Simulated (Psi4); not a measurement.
**Interaction calculation of CHBF2Se (part 1 of 3)**

The run: interaction calculation of CHBF2Se. Method and program: SVWN-RPA/aug-cc-pVDZ, RKS (Psi4 1.11).

The geometry comes from this level: GFN2-xTB.

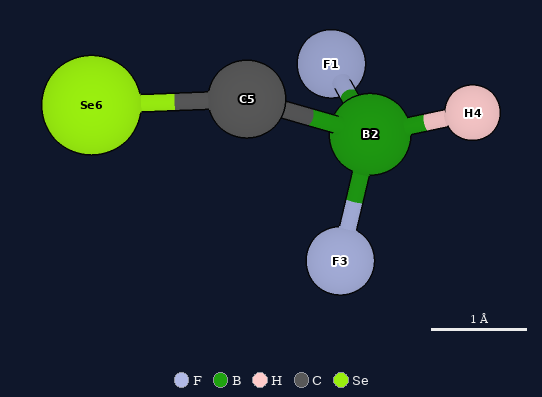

The structure (ball-and-stick view, seen at a tilt; atoms are numbered from 1 in the order of the input). Bond lengths as drawn: B–C 1.67 Å, B–F 1.38 Å, B–H 1.18 Å and C–Se 1.64 Å.

Input file (input.dat):
```
memory 1.6 GB

molecule dimer {
  0 1
  F      1.314060     0.109110    -0.647090
  B      0.033210    -0.403330    -0.537330
  F     -0.872940     0.486920    -1.081390
  H     -0.103050    -1.533920    -0.831130
  --
  0 1
  C     -0.207450     0.013840     1.060920
  Se    -0.163840     1.327390     2.036030
  units angstrom
  symmetry c1
  no_reorient
  no_com
}

set df_basis_scf def2-universal-jkfit

energy('svwn/aug-cc-pVDZ', bsse_type=['cp', 'nocp'])
print_variables()
```

Run on 1 thread of Intel Xeon @ 2.60GHz (Ice Lake), 24 GiB of memory available, shared host.

Run as:
```bash
psi4 input.dat output.dat -n 1
```

The program's output:
```
Psi4 1.11 release

  //>>>>>>>>>>>>>>>>>>>>>>>>>>>>>>>>>>>//
  //   ManyBody Setup: N-Body Levels 2 //
  //<<<<<<<<<<<<<<<<<<<<<<<<<<<<<<<<<<<//

    Model chemistry "(auto)" (§A):          5
        Number of 1-body computations:      4 (nocp: 2, cp: 2, vmfc_compute: 0)
        Number of 2-body computations:      1 (nocp: 1, cp: 1, vmfc_compute: 0)

    -----------------------------------------------------------------------
                               Psi4 1.11 release

    h
    h
    h

    -----------------------------------------------------------------------

    Memory:     1.5 GiB
    Threads:    1
                ecpint, einsums, f̶o̶r̶t̶e̶, gauxc, gcp, g̶d̶m̶a̶, geometric, g̶p̶u̶_̶d̶f̶c̶c̶,
                i̶n̶t̶e̶g̶r̶a̶t̶o̶r̶x̶x̶, i̶p̶i̶, libefp, m̶d̶i̶, m̶p̶2̶d̶, m̶r̶c̶c̶, ooo,
                o̶p̶e̶n̶f̶e̶r̶m̶i̶o̶n̶p̶s̶i̶4̶, pcmsolver, p̶s̶i̶4̶f̶o̶c̶k̶c̶i̶, p̶s̶i̶x̶a̶s̶,
                p̶y̶e̶i̶n̶s̶u̶m̶s̶, r̶e̶s̶p̶, s̶i̶m̶i̶n̶t̶, s̶n̶s̶m̶p̶2̶,
                v̶2̶r̶d̶m̶_̶c̶a̶s̶s̶c̶f̶

   => Loading Basis Set <=

    Name: AUG-CC-PVDZ
    Role: ORBITAL
    Keyword: BASIS

         ---------------------------------------------------------
                                   SCF
                              RKS Reference
                        1 Threads,   1525 MiB Core
         ---------------------------------------------------------

  ==> Geometry <==

    Molecular point group: c1
    Full point group: C1

    Geometry (in Bohr), charge = 0, multiplicity = 1:

       Center              X                  Y                   Z               Mass
    ------------   -----------------  -----------------  -----------------  -----------------
         F            2.483213512419     0.206188017549    -1.222822878522    18.998403162730
         B            0.062757804627    -0.762183238181    -1.015406538992    11.009305360000
         F           -1.649617523957     0.920145445008    -2.043530934809    18.998403162730
         H           -0.194736277228    -2.898688698362    -1.570608074652     1.007825032230

  Running in c1 symmetry.

  Rotational constants: A =      0.40463  B =      0.30773  C =      0.20057 [cm^-1]
  Rotational constants: A =  12130.47493  B =   9225.48408  C =   6013.00159 [MHz]
  Nuclear repulsion =   60.017279329469389

  Charge       = 0
  Multiplicity = 1
  Electrons    = 24
  Nalpha       = 12
  Nbeta        = 12

  ==> Algorithm <==

  SCF Algorithm Type is DF.
  DIIS enabled.
  MOM disabled.
  Fractional occupation disabled.
  Guess Type is SAD.
  Energy threshold   = 1.00e-06
  Density threshold  = 1.00e-06
  Integral threshold = 1.00e-12

  ==> Primary Basis <==

  Basis Set: AUG-CC-PVDZ
    Blend: AUG-CC-PVDZ
    Number of shells: 32
    Number of basis functions: 78
    Number of Cartesian functions: 84
    Spherical Harmonics?: true
    Max angular momentum: 2

  ==> DFT Potential <==

   => LibXC <=

    Version 7.1.2

   => Composite Functional: SVWN <=

    Slater exchange
    Vosko, Wilk & Nusair (VWN5_RPA)

    Deriv               =              1
    GGA                 =          FALSE
    Meta                =          FALSE

    Exchange Hybrid     =          FALSE
    MP2 Hybrid          =          FALSE

   => Exchange Functionals <=

    1.0000         XC_LDA_X

   => Correlation Functionals <=

    1.0000   XC_LDA_C_VWN_RPA

   => LibXC Density Thresholds  <==

    XC_LDA_C_VWN_RPA:  1.00E-15
    XC_LDA_X:  1.00E-15

   => Molecular Quadrature <=

    Radial Scheme          =       TREUTLER
    Pruning Scheme         =           NONE
    Nuclear Scheme         =       TREUTLER

    Blocking Scheme        =         OCTREE
    BS radius alpha        =              1
    Pruning alpha          =              1
    Radial Points          =             75
    Spherical Points       =            302
    Total Points           =          88692
    Total Blocks           =            719
    Max Points             =            256
    Max Functions          =             78
    Weights Tolerance      =       1.00E-15

   => Loading Basis Set <=

    Name: DEF2-UNIVERSAL-JKFIT
    Role: JKFIT
    Keyword: DF_BASIS_SCF

  ==> Integral Setup <==

  DFHelper Memory: AOs need 0.013 GiB; user supplied 1.070 GiB.
  SCF_SUBTYPE=INCORE selected. In-core MEM_DF algorithm will be used.
  Using in-core AOs.

  ==> MemDFJK: Density-Fitted J/K Matrices <==

    J tasked:                   Yes
    K tasked:                    No
    wK tasked:                   No
    Memory [MiB]:              1095
    Algorithm:                 Core
    Schwarz Cutoff:           1E-12
    Mask sparsity (%):       0.0000
    Fitting Condition:        1E-10

   => Auxiliary Basis Set <=

  Basis Set: DEF2-UNIVERSAL-JKFIT
    Blend: DEF2-UNIVERSAL-JKFIT
    Number of shells: 81
    Number of basis functions: 247
    Number of Cartesian functions: 295
    Spherical Harmonics?: true
    Max angular momentum: 4

  Cached 100.0% of DFT collocation blocks in 0.048 [GiB].

  Minimum eigenvalue in the overlap matrix is 4.2328164723E-04.
  Reciprocal condition number of the overlap matrix is 6.7125697639E-05.
    Using symmetric orthogonalization.

  ==> Pre-Iterations <==

  SCF Guess: Superposition of Atomic Densities via on-the-fly atomic UHF (no occupation information).

   -------------------------
    Irrep   Nso     Nmo
   -------------------------
     A         78      78
   -------------------------
    Total      78      78
   -------------------------

  ==> Iterations <==

                           Total Energy        Delta E     RMS |[F,P]|

   @DF-RKS iter SAD:  -223.63367803340435   -2.23634e+02   0.00000e+00
   @DF-RKS iter   1:  -224.07408559437519   -4.40408e-01   5.91543e-03 DIIS/ADIIS
   @DF-RKS iter   2:  -223.94562900090671    1.28457e-01   1.04354e-02 DIIS/ADIIS
   @DF-RKS iter   3:  -224.15026617948644   -2.04637e-01   1.64324e-03 DIIS/ADIIS
   @DF-RKS iter   4:  -224.15811783476971   -7.85166e-03   1.87939e-04 DIIS/ADIIS
   @DF-RKS iter   5:  -224.15820114036077   -8.33056e-05   4.16552e-05 DIIS
   @DF-RKS iter   6:  -224.15820553412635   -4.39377e-06   2.08089e-05 DIIS
   @DF-RKS iter   7:  -224.15820636123465   -8.27108e-07   7.66337e-06 DIIS
   @DF-RKS iter   8:  -224.15820649694837   -1.35714e-07   1.22261e-06 DIIS
   @DF-RKS iter   9:  -224.15820650000748   -3.05911e-09   1.03913e-07 DIIS
  Energy and wave function converged.

  ==> Post-Iterations <==

   Electrons on quadrature grid:
      Ntotal   =   23.9999614430 ; deviation = -3.856e-05

    Orbital Energies [Eh]
    ---------------------

    Doubly Occupied:

       1A    -24.154552     2A    -24.154011     3A     -6.576110
       4A     -1.148008     5A     -1.116156     6A     -0.552139
       7A     -0.495196     8A     -0.476868     9A     -0.454139
      10A     -0.406159    11A     -0.383279    12A     -0.362227

    Virtual:

      13A     -0.140475    14A     -0.006665    15A      0.001172
      16A      0.006890    17A      0.023380    18A      0.059604
      19A      0.088353    20A      0.105530    21A      0.127857
      22A      0.146184    23A      0.155908    24A      0.165450
      25A      0.167590    26A      0.183880    27A      0.226469
      28A      0.226769    29A      0.244777    30A      0.247209
      31A      0.290734    32A      0.296077    33A      0.303170
      34A      0.328637    35A      0.365283    36A      0.378695
      37A      0.450057    38A      0.460005    39A      0.509380
      40A      0.531353    41A      0.752557    42A      0.794193
      43A      0.805059    44A      0.863341    45A      0.911515
      46A      1.003375    47A      1.080657    48A      1.141719
      49A      1.166901    50A      1.219119    51A      1.225779
      52A      1.234638    53A      1.254280    54A      1.260514
      55A      1.330125    56A      1.345036    57A      1.438803
      58A      1.518325    59A      1.543272    60A      1.564443
      61A      1.675953    62A      1.838295    63A      1.867314
      64A      2.021497    65A      2.092058    66A      2.220333
      67A      2.600647    68A      3.046988    69A      4.279573
      70A      4.323075    71A      4.324564    72A      4.343684
      73A      4.388164    74A      4.399836    75A      4.442758
      76A      4.470221    77A      4.511640    78A      4.595527

    Final Occupation by Irrep:
              A
    DOCC [    12 ]
    NA   [    12 ]
    NB   [    12 ]

  @DF-RKS Final Energy:  -224.15820650000748

   => Energetics <=

    Nuclear Repulsion Energy =             60.0172793294693889
    One-Electron Energy =                -431.1606915233589348
    Two-Electron Energy =                 171.1750963821224900
    DFT Exchange-Correlation Energy =     -24.1898906882404034
    Empirical Dispersion Energy =           0.0000000000000000
    VV10 Nonlocal Energy =                  0.0000000000000000
    Total Energy =                       -224.1582065000074806

Computation Completed

Properties will be evaluated at   0.000000,   0.000000,   0.000000 [a0]

Properties computed using the SCF density matrix

 Multipole Moments:

 ------------------------------------------------------------------------------------
     Multipole            Electronic (a.u.)      Nuclear  (a.u.)        Total (a.u.)
 ------------------------------------------------------------------------------------

 L = 1.  Multiply by 2.5417464519 to convert [e a0] to [Debye]
 Dipole X            :         -7.7739602            7.6214166           -0.1525435
 Dipole Y            :         -3.8652194            3.4273963           -0.4378232
 Dipole Z            :         36.4122026          -36.0448251            0.3673775
 Magnitude           :                                                    0.5915445

 ------------------------------------------------------------------------------------

	total time  =          2 seconds =       0.03 minutes

    Psi4 run time: 0:00:01.99

    -----------------------------------------------------------------------
                               Psi4 1.11 release

    h
    h
    h

    -----------------------------------------------------------------------

    Memory:     1.5 GiB
    Threads:    1
                ecpint, einsums, f̶o̶r̶t̶e̶, gauxc, gcp, g̶d̶m̶a̶, geometric, g̶p̶u̶_̶d̶f̶c̶c̶,
                i̶n̶t̶e̶g̶r̶a̶t̶o̶r̶x̶x̶, i̶p̶i̶, libefp, m̶d̶i̶, m̶p̶2̶d̶, m̶r̶c̶c̶, ooo,
                o̶p̶e̶n̶f̶e̶r̶m̶i̶o̶n̶p̶s̶i̶4̶, pcmsolver, p̶s̶i̶4̶f̶o̶c̶k̶c̶i̶, p̶s̶i̶x̶a̶s̶,
                p̶y̶e̶i̶n̶s̶u̶m̶s̶, r̶e̶s̶p̶, s̶i̶m̶i̶n̶t̶, s̶n̶s̶m̶p̶2̶,
                v̶2̶r̶d̶m̶_̶c̶a̶s̶s̶c̶f̶

  ==> Geometry <==

    Molecular point group: c1
    Full point group: C1

    Geometry (in Bohr), charge = 0, multiplicity = 1:

       Center              X                  Y                   Z               Mass
    ------------   -----------------  -----------------  -----------------  -----------------
         C           -0.392023684726     0.026153809576     2.004848241021    12.000000000000
         SE          -0.309612728395     2.508403561671     3.847539083216    79.916521800000

  Running in c1 symmetry.

  Rotational constants: A =      4.17052  B =      0.03481  C =      0.03453 [cm^-1]
  Rotational constants: A = 125028.91058  B =   1043.68430  C =   1035.04422 [MHz]
  Nuclear repulsion =   65.964982304817909

  Charge       = 0
  Multiplicity = 1
  Electrons    = 40
  Nalpha       = 20
  Nbeta        = 20

  ==> Primary Basis <==

  Basis Set: AUG-CC-PVDZ
    Blend: AUG-CC-PVDZ
    Number of shells: 23
    Number of basis functions: 59
    Number of Cartesian functions: 64
    Spherical Harmonics?: true
    Max angular momentum: 2

   => Molecular Quadrature <=

    Radial Scheme          =       TREUTLER
    Pruning Scheme         =           NONE
    Nuclear Scheme         =       TREUTLER

    Blocking Scheme        =         OCTREE
    BS radius alpha        =              1
    Pruning alpha          =              1
    Radial Points          =             75
    Spherical Points       =            302
    Total Points           =          44212
    Total Blocks           =            408
    Max Points             =            254
    Max Functions          =             59
    Weights Tolerance      =       1.00E-15

  ==> Integral Setup <==

  DFHelper Memory: AOs need 0.011 GiB; user supplied 1.100 GiB.
  SCF_SUBTYPE=INCORE selected. In-core MEM_DF algorithm will be used.
  Using in-core AOs.

  ==> MemDFJK: Density-Fitted J/K Matrices <==

    J tasked:                   Yes
    K tasked:                    No
    wK tasked:                   No
    Memory [MiB]:              1125
    Algorithm:                 Core
    Schwarz Cutoff:           1E-12
    Mask sparsity (%):       0.0000
    Fitting Condition:        1E-10

   => Auxiliary Basis Set <=

  Basis Set: DEF2-UNIVERSAL-JKFIT
    Blend: DEF2-UNIVERSAL-JKFIT
    Number of shells: 85
    Number of basis functions: 341
    Number of Cartesian functions: 460
    Spherical Harmonics?: true
    Max angular momentum: 5

  Cached 100.0% of DFT collocation blocks in 0.018 [GiB].

  Minimum eigenvalue in the overlap matrix is 7.8310401867E-04.
  Reciprocal condition number of the overlap matrix is 1.8420291180E-04.
    Using symmetric orthogonalization.

  ==> Pre-Iterations <==

  SCF Guess: Superposition of Atomic Densities via on-the-fly atomic UHF (no occupation information).

   -------------------------
    Irrep   Nso     Nmo
   -------------------------
     A         59      59
   -------------------------
    Total      59      59
   -------------------------

  ==> Iterations <==

                           Total Energy        Delta E     RMS |[F,P]|

   @DF-RKS iter SAD: -2434.14815719654871   -2.43415e+03   0.00000e+00
   @DF-RKS iter   1: -2436.27092784592696   -2.12277e+00   1.55715e-02 DIIS/ADIIS
   @DF-RKS iter   2: -2436.05618294393753    2.14745e-01   1.56451e-02 DIIS/ADIIS
   @DF-RKS iter   3: -2435.85296521756118    2.03218e-01   1.89836e-02 DIIS/ADIIS
   @DF-RKS iter   4: -2436.59081881097427   -7.37854e-01   1.57257e-03 DIIS/ADIIS
   @DF-RKS iter   5: -2436.59646050312494   -5.64169e-03   6.50676e-04 DIIS/ADIIS
   @DF-RKS iter   6: -2436.59737615122458   -9.15648e-04   4.37526e-05 DIIS
   @DF-RKS iter   7: -2436.59737972999437   -3.57877e-06   1.28291e-05 DIIS
   @DF-RKS iter   8: -2436.59738010932506   -3.79331e-07   2.82850e-06 DIIS
   @DF-RKS iter   9: -2436.59738012783919   -1.85141e-08   3.25766e-07 DIIS
  Energy and wave function converged.

  ==> Post-Iterations <==

   Electrons on quadrature grid:
      Ntotal   =   40.0000013880 ; deviation = 1.388e-06

    Final Occupation by Irrep:
              A
    DOCC [    20 ]
    NA   [    20 ]
    NB   [    20 ]

  @DF-RKS Final Energy: -2436.59738012783919

   => Energetics <=

    Nuclear Repulsion Energy =             65.9649823048179087
    One-Electron Energy =               -3523.3924549242356079
    Two-Electron Energy =                1110.2839275926264690
    DFT Exchange-Correlation Energy =     -89.4538351010483410
    Empirical Dispersion Energy =           0.0000000000000000
    VV10 Nonlocal Energy =                  0.0000000000000000
    Total Energy =                      -2436.5973801278391875

Computation Completed

Properties will be evaluated at   0.000000,   0.000000,   0.000000 [a0]

Properties computed using the SCF density matrix

 Multipole Moments:

 ------------------------------------------------------------------------------------
     Multipole            Electronic (a.u.)      Nuclear  (a.u.)        Total (a.u.)
 ------------------------------------------------------------------------------------

 L = 1.  Multiply by 2.5417464519 to convert [e a0] to [Debye]
 Dipole X            :         12.9033720          -12.8789749            0.0243971
 Dipole Y            :        -84.7077941           85.4426440            0.7348498
 Dipole Z            :       -142.2999047          142.8454183            0.5455136
 Magnitude           :                                                    0.9155242

 ------------------------------------------------------------------------------------

	total time  =          1 seconds =       0.02 minutes

    Psi4 run time: 0:00:01.78

    -----------------------------------------------------------------------
                               Psi4 1.11 release

    h
    h
    h

    -----------------------------------------------------------------------

    Memory:     1.5 GiB
    Threads:    1
                ecpint, einsums, f̶o̶r̶t̶e̶, gauxc, gcp, g̶d̶m̶a̶, geometric, g̶p̶u̶_̶d̶f̶c̶c̶,
                i̶n̶t̶e̶g̶r̶a̶t̶o̶r̶x̶x̶, i̶p̶i̶, libefp, m̶d̶i̶, m̶p̶2̶d̶, m̶r̶c̶c̶, ooo,
                o̶p̶e̶n̶f̶e̶r̶m̶i̶o̶n̶p̶s̶i̶4̶, pcmsolver, p̶s̶i̶4̶f̶o̶c̶k̶c̶i̶, p̶s̶i̶x̶a̶s̶,
                p̶y̶e̶i̶n̶s̶u̶m̶s̶, r̶e̶s̶p̶, s̶i̶m̶i̶n̶t̶, s̶n̶s̶m̶p̶2̶,
                v̶2̶r̶d̶m̶_̶c̶a̶s̶s̶c̶f̶

  ==> Geometry <==
```

Run time: the Psi4 run behind this (6 atoms in its input) took 26 s of wall time on one thread of Intel Xeon at 2.6 GHz (Ice Lake). The machine was shared, so the time is rough.
